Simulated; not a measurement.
# HNCO (SMILES N=C=O) at B3LYP/STO-3G

What is the electronic atomisation energy of HNCO at B3LYP/STO-3G? 

Program for the calculation: unnamed code.

62 further runs of the same task are left out: 2 that didn't finish, 60 set aside as unsound or not needed.

### Step 1. The molecule

HNCO has 4 atoms, charge 0, and is taken as a singlet. As SMILES, `N=C=O`. The coordinates come from a PBE0-D4/def2-TZVP relaxation.

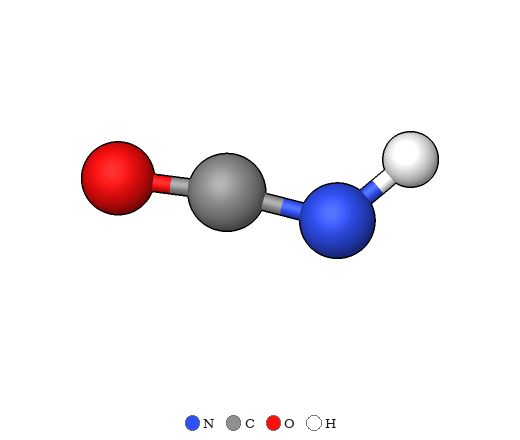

The structure, seen from a chosen angle (nitrogen blue, carbon grey, oxygen red, hydrogen white).

### Step 2. A single-point energy at B3LYP/STO-3G

job.yaml reads:

```yaml
crystal:
  periodic: [false, false, false]
  atoms:
    - {symbol: "N", position_ang: [0.505000, -0.390800, -0.422600]}
    - {symbol: C, position_ang: [-0.462300, 0.160800, 0.046400]}
    - {symbol: O, position_ang: [-1.461800, 0.645200, 0.383400]}
    - {symbol: H, position_ang: [1.419000, -0.415200, -0.007200]}
basis:
  gaussian:
    orbitals: STO-3G
hamiltonian:
  xc: {name: B3LYP}
accuracy: high
```

Launch:

```sh
$ dft run job.yaml --threads 1 --pin off --max-ram 2610MiB --events-out events.jsonl --progress --plain --runs-dir runs
```

Standard output:

```text
Warning: RAYON_NUM_THREADS=1 ignored (pool sized by the plan → 1); use --threads N
Functional definition: B3LYP
  name "B3LYP"
  parameter a0 = 0.2
  parameter ax = 0.72
  parameter ac = 0.81
  exchange = (1 - a0 - ax)*slater_x + ax*b88_x + a0*exact_x
  correlation = (1 - ac)*vwn_rpa_c + ac*lyp_c
273 factors; integrals over basis functions are off by at most 2.9e-8 eV
mean field evaluation 1: about -4525.0235 eV, gradient 2.9e1 eV
mean field evaluation 2: about -4521.3192 eV, gradient 4.9e1 eV
mean field evaluation 4: about -4527.2854 eV, gradient 2.0e0 eV
mean field evaluation 8: about -4527.2582 eV, gradient 6.8e-2 eV
mean field evaluation 16: about -4527.2582 eV, gradient 8.4e-8 eV
mean field -4527.25820464 eV, -166.3736703348 hartree, gradient 1.8e-8 eV, S^2 0.000000; 0 other end points of the search recorded, 0 dependent functions left out
reference -4527.25822464 eV, -166.3736710696 hartree; 11, 11 occupied and 5, 5 virtual orbitals, 273 factors
Total energy: -4527.25822464 eV, -166.3736710696 hartree
```

Run time: 0.78 s. Hardware: 1 thread of Arm Neoverse V1, shared host.

### Step 3. The C atom

input.yaml reads:

```yaml
crystal:
  periodic: [false, false, false]
  atoms:
    - {symbol: C, position_ang: [0.000000, 0.000000, 0.000000]}
basis:
  gaussian: {orbitals: STO-3G}
magnetization: {spin_polarized: true, initial_magnetization: 2}
hamiltonian: {xc: {name: B3LYP}}
accuracy: high
```

Run the same way, it converges to -37.35240 Eh (log not shown).

### Step 4. The H atom at the same level

run.yaml reads:

```yaml
crystal:
  periodic: [false, false, false]
  atoms:
    - {symbol: H, position_ang: [0.000000, 0.000000, 0.000000]}
basis:
  gaussian:
    orbitals: STO-3G
accuracy: high
magnetization:
  spin_polarized: true
  initial_magnetization: 1
hamiltonian:
  xc: {name: B3LYP}
```

Launch:

```sh
$ dft run run.yaml --threads 1 --pin off --max-ram 2610MiB --events-out events.jsonl --progress --plain --runs-dir runs
```

Standard output, shortened:

```text
Warning: RAYON_NUM_THREADS=1 ignored (pool sized by the plan → 1); use --threads N
[... 7 set-up lines as earlier in the session ...]
1 factors; integrals over basis functions are off by at most 4.6e-10 eV
mean field evaluation 1: about -12.7222 eV, gradient 0.0e0 eV
mean field evaluation 2: about -12.7222 eV, gradient 0.0e0 eV
mean field -12.72219657 eV, -0.4675321004 hartree, gradient 0.0e0 eV, S^2 0.750000; 0 other end points of the search recorded, 0 dependent functions left out
reference -12.72220983 eV, -0.4675325880 hartree; 1, 0 occupied and 0, 1 virtual orbitals, 1 factors
Total energy: -12.72220983 eV, -0.4675325880 hartree
```

It took 0.08 s on 1 thread of Arm Neoverse V1, shared host.

### Step 5. The N atom, same level

in.yaml reads:

```yaml
basis:
  gaussian:
    orbitals: STO-3G
crystal:
  periodic: [false, false, false]
  atoms:
    - {symbol: "N", position_ang: [0.000000, 0.000000, 0.000000]}
magnetization:
  spin_polarized: true
  initial_magnetization: 3
hamiltonian:
  xc: {name: B3LYP}
accuracy: high
```

Launch:

```sh
$ dft run in.yaml --threads 1 --pin off --max-ram 2610MiB --events-out events.jsonl --progress --plain --runs-dir runs
```

Standard output, shortened:

```text
Warning: RAYON_NUM_THREADS=1 ignored (pool sized by the plan → 1); use --threads N
[... 7 set-up lines as earlier in the session ...]
15 factors; integrals over basis functions are off by at most 1.1e-9 eV
mean field evaluation 1: about -1466.3181 eV, gradient 1.5e-9 eV
mean field evaluation 2: about -1466.3181 eV, gradient 1.7e-10 eV
mean field -1466.31807229 eV, -53.8861952506 hartree, gradient 0.0e0 eV, S^2 3.750000; 0 other end points of the search recorded, 0 dependent functions left out
reference -1466.31808614 eV, -53.8861957596 hartree; 5, 2 occupied and 0, 3 virtual orbitals, 15 factors
Total energy: -1466.31808614 eV, -53.8861957596 hartree
```

It took 0.18 s on 1 thread of Arm Neoverse V1, shared host.

### Step 6. The O atom, same level

input.yaml reads:

```yaml
crystal:
  periodic: [false, false, false]
  atoms:
    - {symbol: O, position_ang: [0.000000, 0.000000, 0.000000]}
basis:
  gaussian:
    orbitals: STO-3G
magnetization:
  spin_polarized: true
  initial_magnetization: 2
hamiltonian:
  xc: {name: B3LYP}
accuracy: high
```

Run the same way, it converges to -74.03486 Eh (log not shown).

### Step 7. Summary of results

At B3LYP/STO-3G:

```
                     quantity          value
       molecule: total energy  -166.37367 Eh
         C atom: total energy   -37.35240 Eh
                 C atom: ⟨S²⟩          2.000
         H atom: total energy    -0.46753 Eh
                 H atom: ⟨S²⟩          0.750
         N atom: total energy   -53.88620 Eh
                 N atom: ⟨S²⟩          3.750
         O atom: total energy   -74.03486 Eh
                 O atom: ⟨S²⟩          2.000
electronic atomisation energy      17.216 eV
```

Taking the molecule apart into free atoms costs 17.22 eV (1661 kJ/mol), before zero-point energy and without spin-orbit coupling. In a minimal basis such a difference can be off by several eV, whatever the method.
